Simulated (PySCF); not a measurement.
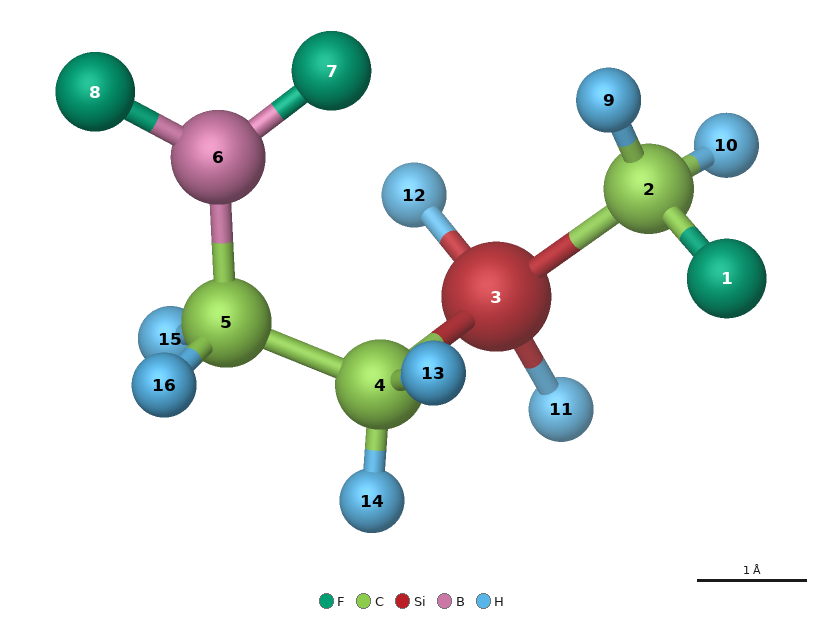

Orthographic view with a scale bar. Computed geometry: GFN2-xTB optimisation. No frequency run is at hand to confirm it as a minimum.

Give an XYZ file in the frame of the picture: x to the right, y up, z towards the viewer, origin at the mean of the atomic positions.

```xyz
16
C3H8BF3Si
F    2.92  -0.13   0.60
C    2.20   0.70  -0.24
Si   0.79  -0.29  -1.08
C   -0.28  -1.11   0.28
C   -1.70  -0.53   0.38
B   -1.78   0.99   0.76
F   -0.73   1.79   0.81
F   -2.92   1.60   1.04
H    1.83   1.52   0.38
H    2.92   1.11  -0.96
H    1.39  -1.34  -1.92
H    0.03   0.65  -1.91
H    0.21  -1.00   1.24
H   -0.36  -2.18   0.09
H   -2.22  -0.68  -0.57
H   -2.28  -1.11   1.11
```

The TDDFT CAM-B3LYP/def2-SVPD run behind this (16 atoms in its input) took 2 min on one thread of Arm Neoverse N1, with a peak memory of 1.1 GiB. The host was shared with other jobs.
